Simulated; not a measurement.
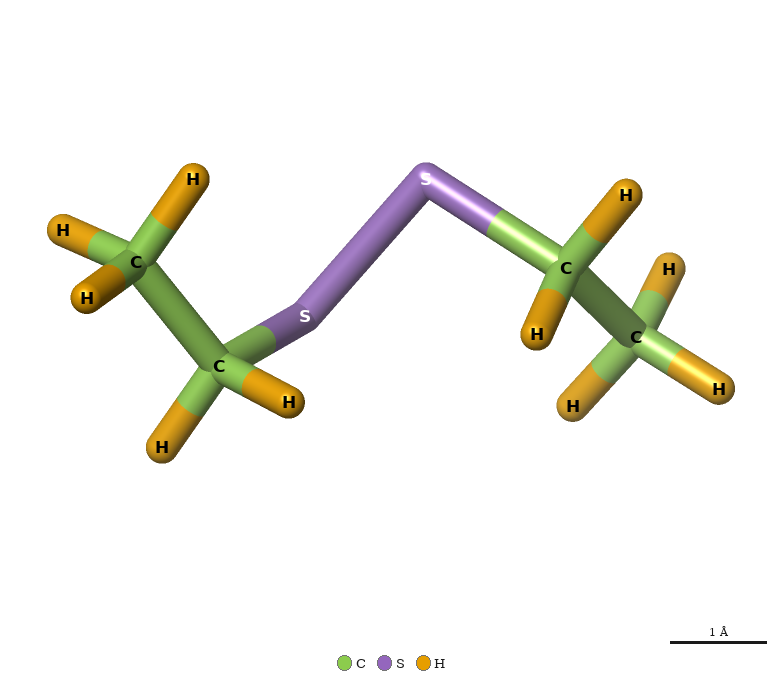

Starting geometry of the run.

Input:

```yaml
crystal:
  periodic: [false, false, false]
  atoms:
    - {symbol: C, position_ang: [-1.107014, 2.417699, -0.945696]}
    - {symbol: C, position_ang: [-1.500120, 1.002466, -0.587449]}
    - {symbol: S, position_ang: [-0.465698, -0.272665, -1.363227]}
    - {symbol: S, position_ang: [1.363464, 0.028463, -0.537955]}
    - {symbol: C, position_ang: [1.309507, -0.950646, 0.990584]}
    - {symbol: C, position_ang: [1.192539, -2.440988, 0.764877]}
    - {symbol: H, position_ang: [-1.765156, 3.135582, -0.448288]}
    - {symbol: H, position_ang: [-0.082311, 2.622145, -0.629151]}
    - {symbol: H, position_ang: [-1.169497, 2.579747, -2.023362]}
    - {symbol: H, position_ang: [-1.495867, 0.842542, 0.492968]}
    - {symbol: H, position_ang: [-2.506990, 0.763112, -0.945037]}
    - {symbol: H, position_ang: [0.499203, -0.571499, 1.617137]}
    - {symbol: H, position_ang: [2.250032, -0.693098, 1.488636]}
    - {symbol: H, position_ang: [2.037741, -2.815886, 0.184718]}
    - {symbol: H, position_ang: [1.164873, -2.972151, 1.720397]}
    - {symbol: H, position_ang: [0.275286, -2.674843, 0.220848]}
basis:
  gaussian: {orbitals: def2-SVP}
hamiltonian: {xc: {name: PBE}}
md: {timestep: 2 fs, n_steps: 20, ensemble: nve, temperature: 500, initial_velocities: maxwell_boltzmann, seed: 197}
```

Command:

```sh
dft run in.yaml --threads 2 --pin off --events-out ev --progress --plain --max-ram 22528MiB --backend cpu
```

Result (its end):

```
mean field -25956.26601886 eV, -953.8751824039 hartree, gradient 2.0e-5 eV, S^2 0.000000; 1 other end points of the search recorded, 0 dependent functions left out
the calculation of the forces begins
reference -25956.26605737 eV, -953.8751838193 hartree; 33, 33 occupied and 109, 109 virtual orbitals, 1622 factors
md step    20: t =    40.00 fs  T =   185.2 K  F+E_penalty+E_count = -25956.26601886 eV  E_kin = 0.335213 eV  conserved = -25955.93080591 eV  (32 SCF iters)
Total energy: -25956.26605737 eV, -953.8751838193 hartree
Atom 0 at    -1.078418     2.503997    -0.983911 Å, force     0.858312    -0.709887    -1.357573 eV/Å
Atom 1 at    -1.486256     1.140305    -0.596916 Å, force    -1.601209    -2.038023    -1.207812 eV/Å
Atom 2 at    -0.508446    -0.370114    -1.396767 Å, force    -0.115986     1.593249     0.557152 eV/Å
Atom 3 at     1.358303     0.073370    -0.494576 Å, force    -0.714036    -0.512342     0.419439 eV/Å
Atom 4 at     1.214634    -0.957847     1.067784 Å, force     1.607850    -1.286937    -0.720760 eV/Å
Atom 5 at     1.326659    -2.519847     0.696225 Å, force    -0.563211     2.002376     2.711397 eV/Å
Atom 6 at    -1.394739     3.248989    -0.283300 Å, force    -0.593312     0.899051     0.806742 eV/Å
Atom 7 at     0.014531     2.454995    -0.939890 Å, force     0.646694     0.514665    -0.124267 eV/Å
Atom 8 at    -1.393103     2.742265    -2.010379 Å, force    -0.019926     0.283948    -0.191532 eV/Å
Atom 9 at    -1.318602     0.970428     0.434041 Å, force     0.304595    -0.335067     1.824654 eV/Å
Atom 10 at    -2.585780     0.886856    -0.761586 Å, force     0.805078     0.161545    -0.124207 eV/Å
Atom 11 at     0.290662    -0.798931     1.629261 Å, force    -0.537968     0.387228     0.008102 eV/Å
Atom 12 at     2.055336    -0.575211     1.735865 Å, force    -0.433525    -0.419812    -0.619112 eV/Å
Atom 13 at     2.027747    -2.733216    -0.058965 Å, force     0.921031    -0.095776    -1.943054 eV/Å
Atom 14 at     1.751338    -3.079958     1.547014 Å, force    -0.211121    -0.032061     0.534144 eV/Å
Atom 15 at     0.310101    -2.874732     0.540202 Å, force    -0.353266    -0.412156    -0.573313 eV/Å
Dipole moment:    -0.135824     0.049419     0.385724 e Å
```

The run converged.

Run time: the run behind this (16 atoms in its input) needed 63 s on 2 threads of AMD EPYC 7R13. The host was shared with other jobs. The program was a development build.
